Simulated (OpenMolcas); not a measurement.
Run report: Pd²⁺ complex, multiconfigurational calculation

Pd²⁺ with 6 ligands (F; octahedron, 2.17 Å), embedded in KZnF3 by model potentials and point charges, whose field is part of the energies. Computed at this level: state-averaged SS-CASPT2, IPEA shift 0, imaginary shift 0.1 hartree, closed shells 4s 4p of the metal and the valence shells of the ligands correlated, active space 8 electrons in the shell 4d, basis ANO-RCC-VTZP on the metal and ANO-RCC-VDZP on the ligands, DKH2 scalar Hamiltonian, spin-orbit coupling by RASSI with atomic mean-field integrals (OpenMolcas).

**The input**
```
&GATEWAY
Basis set
Pd.ANO-RCC-VTZP.
Pd1 0.0 0.0 0.0 Angstrom
End of basis
Basis set
F.ANO-RCC-VDZP.
L1 2.170000 0.000000 0.000000 Angstrom
L2 0.000000 2.170000 0.000000 Angstrom
L3 0.000000 0.000000 2.170000 Angstrom
End of basis
Basis set
Zn.EMB-AIMP.Lopez-Moraza.11s8p.1s1p.ECP.KZnF3.
PseudoCharge
* 3 symmetry-unique lattice sites within 7.6 angstrom
End of basis
Basis set
K.EMB-AIMP.Lopez-Moraza.0s.0s.ECP.KZnF3.
PseudoCharge
* 16 symmetry-unique lattice sites within 7.6 angstrom
End of basis
Basis set
Zn.EMB-AIMP.Lopez-Moraza.0s.0s.ECP.KZnF3.
PseudoCharge
* 10 symmetry-unique lattice sites within 7.6 angstrom
End of basis
Basis set
F.EMB-AIMP.Lopez-Moraza.0s.0s.ECP.KZnF3.
PseudoCharge
* 39 symmetry-unique lattice sites within 7.6 angstrom
End of basis
Symmetry
XYZ
AngMom=0.0 0.0 0.0
AMFI
RICD
XField
1521 Angstrom 0
* Evjen-weighted lattice charges
&SEWARD
&RASSCF
FileOrb=start.orb
Symmetry=1
Spin=3
nActEl=8 0 0
Inactive=24 24
Ras2=5 0
CIRoot=10 10 1
SDav=10
CIMx=300
Iter=150 100
PrWF=0.3
OrbListing=Nothing
MaxOrb=0
LevShft=1.0
>>> COPY $Project.JobIph JOB001
&RASSCF
FileOrb=start.orb
Symmetry=1
Spin=1
nActEl=8 0 0
Inactive=24 24
Ras2=5 0
CIRoot=15 15 1
SDav=15
CIMx=300
Iter=150 100
PrWF=0.3
OrbListing=Nothing
MaxOrb=0
LevShft=1.0
>>> COPY $Project.JobIph JOB002
&RASSI
NrOfJobIphs=2 10 15
1 2 3 4 5 6 7 8 9 10
1 2 3 4 5 6 7 8 9 10 11 12 13 14 15
IphNames
JOB001
JOB002
EJob
SpinOrbit
DIPRint=1.0
SOCoupling=1000.0
Subsets=2
Property=9
'ANGMOM' 1 'ANGMOM' 2 'ANGMOM' 3 'MLTPL  1' 1 'MLTPL  1' 2 'MLTPL  1' 3
'AMFI' 1 'AMFI' 2 'AMFI' 3
SOProperty=3
'ANGMOM' 1 'ANGMOM' 2 'ANGMOM' 3
>>> COPY JOB001 $Project.JobIph
&CASPT2
Multistate=10 1 2 3 4 5 6 7 8 9 10
NoMult
Frozen=11 9
IPEA=0.0
Imaginary=0.1
MaxIter=60
WThr=0.0 0.3 0.05
PrWF=0.5
NoMix
>>> COPY JOB002 $Project.JobIph
&CASPT2
Multistate=15 1 2 3 4 5 6 7 8 9 10 11 12 13 14 15
NoMult
Frozen=11 9
IPEA=0.0
Imaginary=0.1
MaxIter=60
WThr=0.0 0.3 0.05
PrWF=0.5
NoMix
```

The file start.orb holds starting orbitals from an earlier step. A driver script formed the levels outside the program, from RASSI's spin-orbit matrix and the CASPT2 energies (for multi-state variants, the effective Hamiltonian), averaged over the components of each term or state. The log and the time are those of the CASPT2 step.

Launched with:
```bash
OMP_NUM_THREADS=1 MOLCAS_MEM=2457 MOLCAS_PROJECT=a pymolcas a.inp > a.log  # once for each step of the input, in one work folder
```

**Output (extracts)**
```
--- CASPT2 ---
Orbital specifications:
      -----------------------

      Symmetry species                           1   2
                                                ag  au
      Frozen orbitals                           11   9
      Inactive orbitals                         13  15
      Active orbitals                            5   0
      Secondary orbitals                        61  62
      Deleted orbitals                           0   0
      Number of basis functions                 90  86
Type of calculation                        SS-CASPT2
      Fock operator                              state-specific
      IPEA shift                                 0.00
      Real shift                                 0.00
      Imaginary shift                            0.10
      The input orbitals will be transformed to quasi-canonical
Reference energy:       -5641.1843598350
      E2 (Non-variational):      -1.7921950555
      Shift correction:          -0.0010108152
      E2 (Variational):          -1.7932058708
      Total energy:           -5642.9775657058
      Residual norm:              0.0000000645
      Reference weight:           0.72253
      Contributions to the CASPT2 correlation energy
      Active & Virtual Only:         -0.2125653918
      One Inactive Excited:          -0.2967693626
      Two Inactive Excited:          -1.2828603012
Reference energy:       -5641.1326015504
      E2 (Non-variational):      -1.7808946724
      Shift correction:          -0.0009849397
      E2 (Variational):          -1.7818796121
      Total energy:           -5642.9144811625
      Residual norm:              0.0000003082
      Reference weight:           0.72529
      Contributions to the CASPT2 correlation energy
      Active & Virtual Only:         -0.2098662468
      One Inactive Excited:          -0.2976712746
      Two Inactive Excited:          -1.2733571511
::    CASPT2 Root  1     Total energy:  -5642.97756571
::    CASPT2 Root  2     Total energy:  -5642.91448116
::    CASPT2 Root  3     Total energy:  -5642.91449685
::    CASPT2 Root  4     Total energy:  -5642.91449676
::    CASPT2 Root  5     Total energy:  -5642.89195483
::    CASPT2 Root  6     Total energy:  -5642.89194956
::    CASPT2 Root  7     Total energy:  -5642.89194955
::    CASPT2 Root  8     Total energy:  -5642.84659035
::    CASPT2 Root  9     Total energy:  -5642.84650388
::    CASPT2 Root 10     Total energy:  -5642.84702913
--- CASPT2 ---
Orbital specifications:
      -----------------------

      Symmetry species                           1   2
                                                ag  au
      Frozen orbitals                           11   9
      Inactive orbitals                         13  15
      Active orbitals                            5   0
      Secondary orbitals                        61  62
      Deleted orbitals                           0   0
      Number of basis functions                 90  86
Type of calculation                        SS-CASPT2
      Fock operator                              state-specific
      IPEA shift                                 0.00
      Real shift                                 0.00
      Imaginary shift                            0.10
      The input orbitals will be transformed to quasi-canonical
Reference energy:       -5641.1209830059
      E2 (Non-variational):      -1.8123677021
      Shift correction:          -0.0010832046
      E2 (Variational):          -1.8134509067
      Total energy:           -5642.9344339126
      Residual norm:              0.0000000718
      Reference weight:           0.71772
      Contributions to the CASPT2 correlation energy
      Active & Virtual Only:         -0.2177406277
      One Inactive Excited:          -0.3064599288
      Two Inactive Excited:          -1.2881671456
Reference energy:       -5641.1209830056
      E2 (Non-variational):      -1.8123677009
      Shift correction:          -0.0010832046
      E2 (Variational):          -1.8134509055
      Total energy:           -5642.9344339111
      Residual norm:              0.0000000718
      Reference weight:           0.71772
      Contributions to the CASPT2 correlation energy
      Active & Virtual Only:         -0.2177406270
      One Inactive Excited:          -0.3064599287
      Two Inactive Excited:          -1.2881671452
::    CASPT2 Root  1     Total energy:  -5642.93443391
::    CASPT2 Root  2     Total energy:  -5642.93443391
::    CASPT2 Root  3     Total energy:  -5642.89863567
::    CASPT2 Root  4     Total energy:  -5642.87065719
::    CASPT2 Root  5     Total energy:  -5642.87069523
::    CASPT2 Root  6     Total energy:  -5642.87069653
::    CASPT2 Root  7     Total energy:  -5642.85363889
::    CASPT2 Root  8     Total energy:  -5642.85363574
::    CASPT2 Root  9     Total energy:  -5642.85358404
::    CASPT2 Root 10     Total energy:  -5642.79757289
::    CASPT2 Root 11     Total energy:  -5642.79755883
::    CASPT2 Root 12     Total energy:  -5642.79740376
::    CASPT2 Root 13     Total energy:  -5642.79740443
::    CASPT2 Root 14     Total energy:  -5642.79740427
::    CASPT2 Root 15     Total energy:  -5642.72519447
```

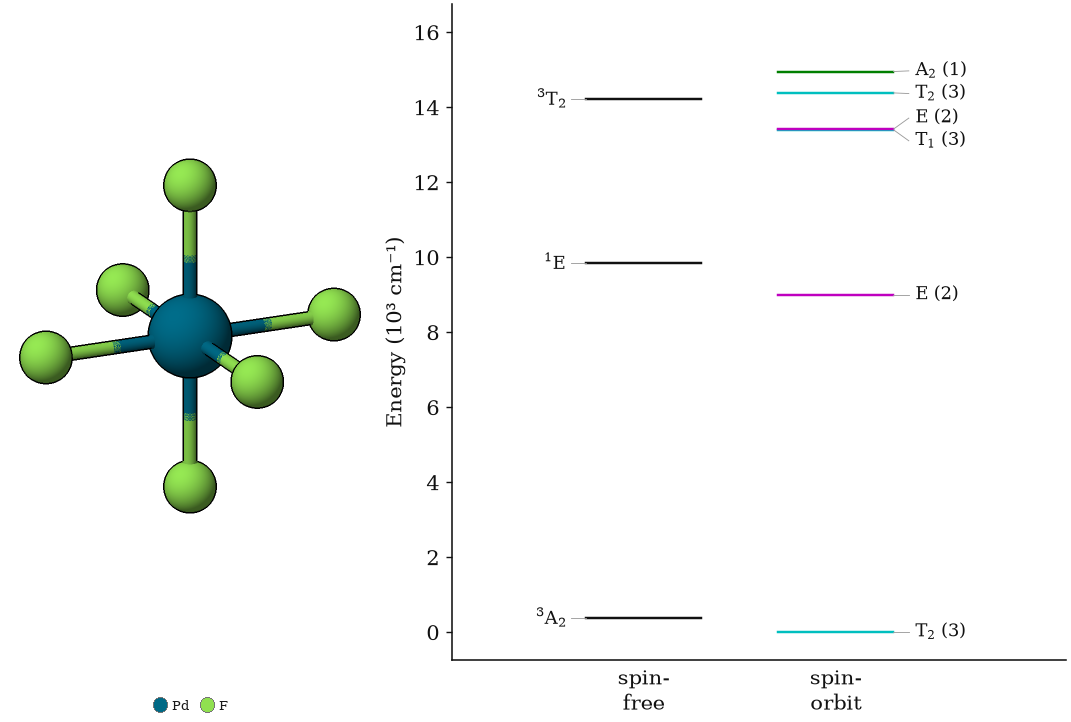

Fig. 1: Pd²⁺ (4d⁸) as a dopant in KZnF₃, a cluster with its 6 nearest F⁻ at 2.170 Å (octahedron) embedded in model potentials and point charges; the geometry was set, not optimised, and its levels. Labels give the representation in O, Td, D4 or D3 as the site allows (double group for half-integer spin) where it could be assigned and, in brackets, the degeneracy; spin-free states, where drawn, share the zero of the spin-orbit levels. The ground level is T₂, 3-fold degenerate, 100 % from states of spin multiplicity 3. The next level lies at 8,990 cm⁻¹ (E). The lowest spin-free state is ³A₂, from the free-ion F term; of the same spin there follows at 13,800 cm⁻¹ (³T₂) above it.

**Summary**

```tsv
quantity	value
outcome	converged
energy of the lowest spin-free term	−5642.97757 hartree
energy of the lowest spin-orbit level	−5642.97930 hartree
CASPT2 correlation energy	−1.7932 hartree
largest spread among components of a term	115.3 cm⁻¹
lowest reference weight	0.713
hardware	1 thread of Arm Neoverse V1, 24 GiB of memory available, shared host
wall time	2.3 min
peak memory	0.4 GiB
```

**Remarks**

The components of ³T1, which symmetry makes degenerate, are split by 115 cm⁻¹ in CASPT2. This is an artefact; the levels of such states rest on averages and are uncertain by about as much. Limits: the geometry is set by hand, with no relaxation.
